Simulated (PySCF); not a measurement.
**AlN (triplet): density, localisation and related maps**

```yaml
atoms:
  - { symbol: Al, position_ang: [0.0000, 0.0000, -0.6123] }
  - { symbol: N, position_ang: [0.0000, 0.0000, 1.1797] }
```

The calculation used PBE0/def2-TZVPPD, non-relativistic Hamiltonian with scalar-relativistic core potentials where named, at a bond length of 1.792 Å (PySCF).

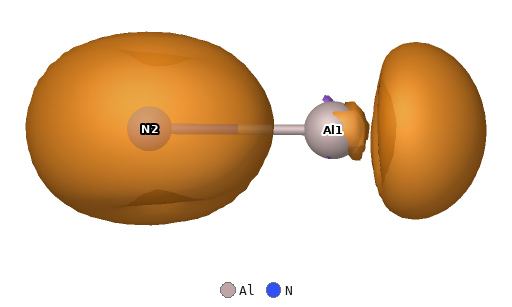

Figure 1. Isosurfaces of the spin density at +0.04 (orange) and −0.04 e/Å³ (purple), seen from one side.

### Describe the spin distribution.

The unpaired spin (2 electrons) lies mostly on N2 (about 1.5) and Al1 (about 0.5), in electrons by Hirshfeld's partition.

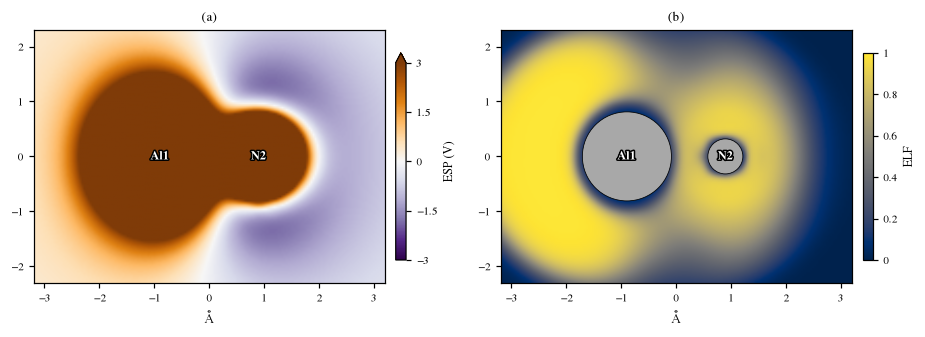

Figure 2. (a) molecular electrostatic potential; (b) electron localisation function on a plane that holds the molecular axis. Grey discs cover the atomic cores in the ELF map.

### What do the fields say about this system?

Atoms in the plane: Al and N.
Al–N (1.79 Å): the ELF peaks at about 0.85 in the valence shell of N, 0.6 Å from its nucleus, and is about 0.50 at the midpoint.
The ELF also peaks beside N2, away from the bonds: non-bonding electrons, paired or unpaired.
In this plane, outside the dense part of the molecule, the potential is most negative (−1.8 V) near N2.

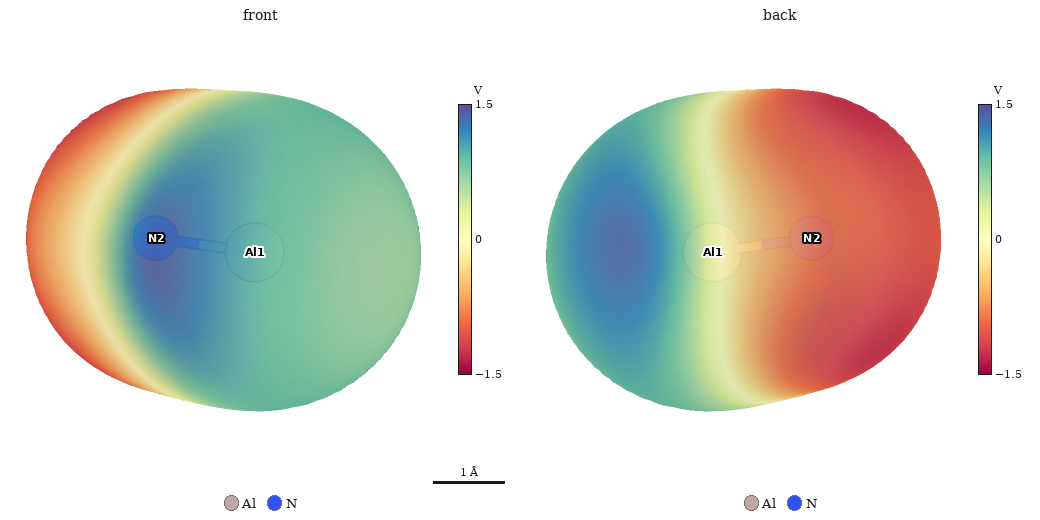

Figure 3. The molecular electrostatic potential painted on the density surface at 0.001 e/bohr³, seen from the front and from behind; red is negative and blue positive.

### Where is the surface potential most negative and most positive?

The most negative region (about −1.3 V) lies over N2, the most positive (about +1.4 V) over Al1. N2 is a likely acceptor of a hydrogen bond.
